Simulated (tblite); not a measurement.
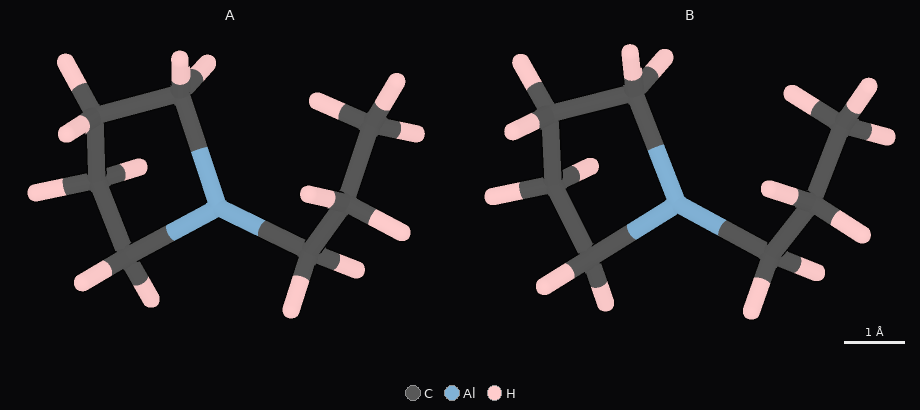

Two geometries of C7H15Al, drawn at one scale. One is the start of a relaxation, the other its converged end. A stick model, seen at a tilt.

Method: GFN2-xTB geometry optimisation, gas phase in tblite. 

Question: Which of the two is the end point?

Answer: Structure B is the relaxed one. The largest moves after the best rigid fit, 0.29 Å, are those of H atoms. By element the largest moves are H 0.29 Å, C 0.18 Å, Al 0.07 Å. Near-neighbour distances that change, for instance: Al–C 1.934 → 2.002 Å, C–C 1.491 → 1.535 Å, C–H 1.135 → 1.101 Å, C–H 1.119 → 1.096 Å. Among the angles between lasting bonds that change: Al–C–H 108.6° → 119.3°, H–C–H 116.2° → 105.5°, H–C–H 114.4° → 105.4°. Over 63 geometry steps the energy falls by 64.2 kJ/mol.

Run time: the GFN2-xTB geometry optimisation behind this (23 atoms in its input) took 0.59 s (wall time) on one thread of Arm Neoverse V1, with a peak memory of 0.18 GiB. The host was shared, so the time is rough.
